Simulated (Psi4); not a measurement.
## C2F3Si: single-point calculation (part 1 of 2)

The run: single-point calculation of C2F3Si, multiplicity 2. Method and program: CAM-B3LYP/def2-SVP, UKS (Psi4 1.11).

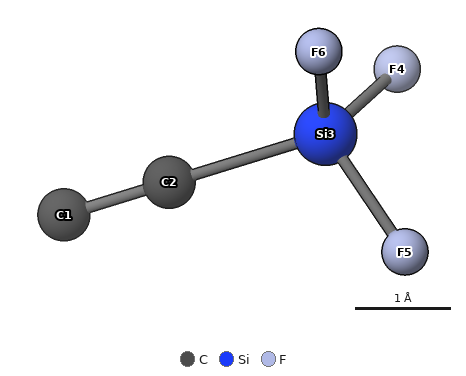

Figure 1. The structure as given in the input (ball-and-stick view, seen at a tilt; atoms are numbered from 1 in the order of the input). Bond lengths as drawn: C–C 1.21 Å, C–Si 1.80 Å and F–Si 1.33 to 1.57 Å.

## The input (calc.in)
```
memory 1.6 GB

molecule system {
  0 2
  C     -0.344960    -2.216524     0.888031
  C     -0.180560    -1.070124     0.541331
  Si     0.063840     0.633076     0.026231
  F     -1.026660     1.050876    -1.020069
  F      1.476340     0.809176    -0.631169
  F     -0.019800     1.452900     1.073600
  symmetry c1
}

set {
  basis def2-SVP
  reference uks
}

set reference uhf
set stability_analysis follow
set max_attempts 5
energy("scf")
set reference uks
set stability_analysis none
set guess read
set guess_mix false

energy("cam-b3lyp")
print_variables()
```

Command:
```bash
psi4 -i calc.in -o calc.out -n 1
```

## Log
```
Psi4 1.11 release

   => Loading Basis Set <=

    Name: DEF2-SVP
    Role: ORBITAL
    Keyword: BASIS

         ---------------------------------------------------------
                                   SCF
                              UHF Reference
                        1 Threads,   1525 MiB Core
         ---------------------------------------------------------

  ==> Geometry <==

    Molecular point group: c1
    Full point group: C1

    Geometry (in Angstrom), charge = 0, multiplicity = 2:

       Center              X                  Y                   Z               Mass
    ------------   -----------------  -----------------  -----------------  -----------------
         C           -0.378425807634    -2.594717398806     0.824601875766    12.000000000000
         C           -0.214025807634    -1.448317398806     0.477901875766    12.000000000000
         SI           0.030374192366     0.254882601194    -0.037198124234    27.976926534650
         F           -1.060125807634     0.672682601194    -1.083498124234    18.998403162730
         F            1.442874192366     0.430982601194    -0.694598124234    18.998403162730
         F           -0.053265807634     1.074706601194     1.010170875766    18.998403162730

  Running in c1 symmetry.

  Rotational constants: A =      0.15159  B =      0.08208  C =      0.07761 [cm^-1]
  Rotational constants: A =   4544.60417  B =   2460.56141  C =   2326.83416 [MHz]
  Nuclear repulsion =  297.918444773360250

  Charge       = 0
  Multiplicity = 2
  Electrons    = 53
  Nalpha       = 27
  Nbeta        = 26

  ==> Algorithm <==

  SCF Algorithm Type is DF.
  DIIS enabled.
  MOM disabled.
  Fractional occupation disabled.
  Guess Type is SAD.
  Energy threshold   = 1.00e-06
  Density threshold  = 1.00e-06
  Integral threshold = 1.00e-12

  ==> Primary Basis <==

  Basis Set: DEF2-SVP
    Blend: DEF2-SVP
    Number of shells: 38
    Number of basis functions: 88
    Number of Cartesian functions: 94
    Spherical Harmonics?: true
    Max angular momentum: 2

   => Loading Basis Set <=

    Name: (DEF2-SVP AUX)
    Role: JKFIT
    Keyword: DF_BASIS_SCF

  ==> Integral Setup <==

  DFHelper Memory: AOs need 0.032 GiB; user supplied 1.118 GiB.
  SCF_SUBTYPE=INCORE selected. In-core MEM_DF algorithm will be used.
  Using in-core AOs.

  ==> MemDFJK: Density-Fitted J/K Matrices <==

    J tasked:                   Yes
    K tasked:                   Yes
    wK tasked:                   No
    Memory [MiB]:              1144
    Algorithm:                 Core
    Schwarz Cutoff:           1E-12
    Mask sparsity (%):       1.5496
    Fitting Condition:        1E-10

   => Auxiliary Basis Set <=

  Basis Set: (DEF2-SVP AUX)
    Blend: DEF2-UNIVERSAL-JKFIT
    Number of shells: 163
    Number of basis functions: 509
    Number of Cartesian functions: 612
    Spherical Harmonics?: true
    Max angular momentum: 4

  Minimum eigenvalue in the overlap matrix is 1.6058349665E-03.
  Reciprocal condition number of the overlap matrix is 3.8852775784E-04.
    Using symmetric orthogonalization.

  ==> Pre-Iterations <==

  SCF Guess: Superposition of Atomic Densities via on-the-fly atomic UHF (no occupation information).

   -------------------------
    Irrep   Nso     Nmo
   -------------------------
     A         88      88
   -------------------------
    Total      88      88
   -------------------------

  ==> Iterations <==

                           Total Energy        Delta E     RMS |[F,P]|

   @DF-UHF iter SAD:  -661.62348647722911   -6.61623e+02   0.00000e+00
   @DF-UHF iter   1:  -662.44465718198467   -8.21171e-01   5.91203e-03 DIIS/ADIIS
   @DF-UHF iter   2:  -662.52758440178752   -8.29272e-02   3.33792e-03 DIIS/ADIIS
   @DF-UHF iter   3:  -662.55928830574055   -3.17039e-02   5.35171e-04 DIIS/ADIIS
   @DF-UHF iter   4:  -662.56193689903296   -2.64859e-03   3.50029e-04 DIIS/ADIIS
   @DF-UHF iter   5:  -662.56349920984871   -1.56231e-03   2.65930e-04 DIIS/ADIIS
   @DF-UHF iter   6:  -662.56507209671167   -1.57289e-03   2.52741e-04 DIIS/ADIIS
   @DF-UHF iter   7:  -662.56915384429112   -4.08175e-03   2.03765e-04 DIIS/ADIIS
   @DF-UHF iter   8:  -662.57293253445471   -3.77869e-03   8.65565e-05 DIIS
   @DF-UHF iter   9:  -662.57296827915854   -3.57447e-05   5.01761e-05 DIIS
   @DF-UHF iter  10:  -662.57311191332508   -1.43634e-04   8.24546e-06 DIIS
   @DF-UHF iter  11:  -662.57311420065491   -2.28733e-06   2.99873e-06 DIIS
   @DF-UHF iter  12:  -662.57311431920004   -1.18545e-07   2.02656e-06 DIIS
   @DF-UHF iter  13:  -662.57311448171333   -1.62513e-07   8.63618e-07 DIIS
  Energy and wave function converged.

    Wavefunction stable under totally symmetric rotations.
    Lowest totally symmetric eigenvalue: 0.111110
    Lowest UHF->UHF stability eigenvalues:
       A 0.111110

    Stability analysis over.

  ==> Post-Iterations <==

   @Spin Contamination Metric:   4.306060579E-01
   @S^2 Expected:                7.500000000E-01
   @S^2 Observed:                1.180606058E+00
   @S   Expected:                5.000000000E-01
   @S   Observed:                5.000000000E-01

    Orbital Energies [Eh]
    ---------------------

    Alpha Occupied:

       1A    -68.885876     2A    -26.347921     3A    -26.304197
       4A    -26.304164     5A    -11.332950     6A    -11.245188
       7A     -6.257272     8A     -4.376086     9A     -4.366890
      10A     -4.365759    11A     -1.722090    12A     -1.600800
      13A     -1.584514    14A     -1.072845    15A     -0.881065
      16A     -0.813043    17A     -0.809800    18A     -0.785606
      19A     -0.719717    20A     -0.716261    21A     -0.690417
      22A     -0.673749    23A     -0.669923    24A     -0.658562
      25A     -0.600491    26A     -0.481011    27A     -0.480925

    Alpha Virtual:

      28A      0.117396    29A      0.119296    30A      0.205243
      31A      0.304119    32A      0.327233    33A      0.339946
      34A      0.404759    35A      0.488762    36A      0.520252
      37A      0.566463    38A      0.586716    39A      0.614940
      40A      0.649539    41A      0.650859    42A      0.741102
      43A      0.799021    44A      0.802538    45A      0.882081
      46A      0.886987    47A      1.014371    48A      1.061983
      49A      1.142016    50A      1.193344    51A      1.351876
      52A      1.427872    53A      1.479983    54A      1.515273
      55A      1.519666    56A      1.539739    57A      1.556102
      58A      1.683800    59A      1.721668    60A      1.749947
      61A      1.758677    62A      1.771426    63A      1.797097
      64A      1.798367    65A      1.936375    66A      1.982686
      67A      2.114533    68A      2.201329    69A      2.205101
      70A      2.480943    71A      2.804130    72A      2.805326
      73A      3.317030    74A      3.329595    75A      3.342384
      76A      3.375697    77A      3.399208    78A      3.414113
      79A      3.417365    80A      3.441463    81A      3.483020
      82A      3.490426    83A      3.647079    84A      3.771992
      85A      3.806049    86A      3.933871    87A      4.068325
      88A      4.098921

    Beta Occupied:

       1A    -68.885300     2A    -26.348221     3A    -26.304467
       4A    -26.304435     5A    -11.274000     6A    -11.263142
       7A     -6.256344     8A     -4.375663     9A     -4.366699
      10A     -4.364163    11A     -1.722775    12A     -1.601473
      13A     -1.585202    14A     -1.035164    15A     -0.878358
      16A     -0.812332    17A     -0.810860    18A     -0.785042
      19A     -0.720929    20A     -0.716238    21A     -0.691189
      22A     -0.675801    23A     -0.659410    24A     -0.645793
      25A     -0.455786    26A     -0.455723

    Beta Virtual:

      27A      0.021055    28A      0.165947    29A      0.166676
      30A      0.202276    31A      0.301133    32A      0.319254
      33A      0.330706    34A      0.394711    35A      0.544781
      36A      0.567447    37A      0.588743    38A      0.615537
      39A      0.651816    40A      0.696058    41A      0.700121
      42A      0.740668    43A      0.808626    44A      0.810539
      45A      0.861753    46A      0.865885    47A      1.011411
      48A      1.059461    49A      1.143752    50A      1.192620
      51A      1.396413    52A      1.427035    53A      1.478412
      54A      1.513616    55A      1.518605    56A      1.537896
      57A      1.555684    58A      1.683760    59A      1.721078
      60A      1.751303    61A      1.782711    62A      1.797850
      63A      1.839603    64A      1.843775    65A      1.949657
      66A      1.991458    67A      2.114681    68A      2.216134
      69A      2.218851    70A      2.538448    71A      2.838166
      72A      2.839545    73A      3.326566    74A      3.329340
      75A      3.342005    76A      3.386880    77A      3.401865
      78A      3.413705    79A      3.416932    80A      3.447701
      81A      3.483531    82A      3.489968    83A      3.647036
      84A      3.771581    85A      3.805505    86A      3.933905
      87A      4.068037    88A      4.098593

    Final Occupation by Irrep:
              A
    DOCC [    26 ]
    SOCC [     1 ]
    NA   [    27 ]
    NB   [    26 ]

  @DF-UHF Final Energy:  -662.57311448171333

   => Energetics <=

    Nuclear Repulsion Energy =            297.9184447733602497
    One-Electron Energy =               -1512.2416643909496088
    Two-Electron Energy =                 551.7501051358759696
    Total Energy =                       -662.5731144817133327

  UHF NO Occupations:
  HONO-2 :   25  A 1.8878915
  HONO-1 :   26  A 1.8870457
  HONO-0 :   27  A 1.0000000
  LUNO+0 :   28  A 0.1129543
  LUNO+1 :   29  A 0.1121085
  LUNO+2 :   30  A 0.0024248
  LUNO+3 :   31  A 0.0004705

Computation Completed

Properties will be evaluated at   0.000000,   0.000000,   0.000000 [a0]

Properties computed using the SCF density matrix

 Multipole Moments:

 ------------------------------------------------------------------------------------
     Multipole            Electronic (a.u.)      Nuclear  (a.u.)        Total (a.u.)
 ------------------------------------------------------------------------------------

 L = 1.  Multiply by 2.5417464519 to convert [e a0] to [Debye]
 Dipole X            :          0.1936146           -0.3101566           -0.1165420
 Dipole Y            :          1.6472750           -2.0494196           -0.4021446
 Dipole Z            :         -0.2225290            0.7236147            0.5010857
 Magnitude           :                                                    0.6529848

 ------------------------------------------------------------------------------------

	total time  =          5 seconds =       0.08 minutes

   => Loading Basis Set <=

    Name: DEF2-SVP
    Role: ORBITAL
    Keyword: BASIS

         ---------------------------------------------------------
                                   SCF
                              UKS Reference
                        1 Threads,   1525 MiB Core
         ---------------------------------------------------------

  ==> Geometry <==

    Molecular point group: c1
    Full point group: C1

    Geometry (in Angstrom), charge = 0, multiplicity = 2:

       Center              X                  Y                   Z               Mass
    ------------   -----------------  -----------------  -----------------  -----------------
         C           -0.378425807634    -2.594717398806     0.824601875766    12.000000000000
         C           -0.214025807634    -1.448317398806     0.477901875766    12.000000000000
         SI           0.030374192366     0.254882601194    -0.037198124234    27.976926534650
         F           -1.060125807634     0.672682601194    -1.083498124234    18.998403162730
         F            1.442874192366     0.430982601194    -0.694598124234    18.998403162730
         F           -0.053265807634     1.074706601194     1.010170875766    18.998403162730

  Running in c1 symmetry.

  Rotational constants: A =      0.15159  B =      0.08208  C =      0.07761 [cm^-1]
  Rotational constants: A =   4544.60417  B =   2460.56141  C =   2326.83416 [MHz]
  Nuclear repulsion =  297.918444773360250
```

Time and hardware: the Psi4 run behind this (6 atoms in its input) needed 19 s on one thread of AMD EPYC 7R43 (Zen 3). The host was shared with other jobs, which can slow a run.
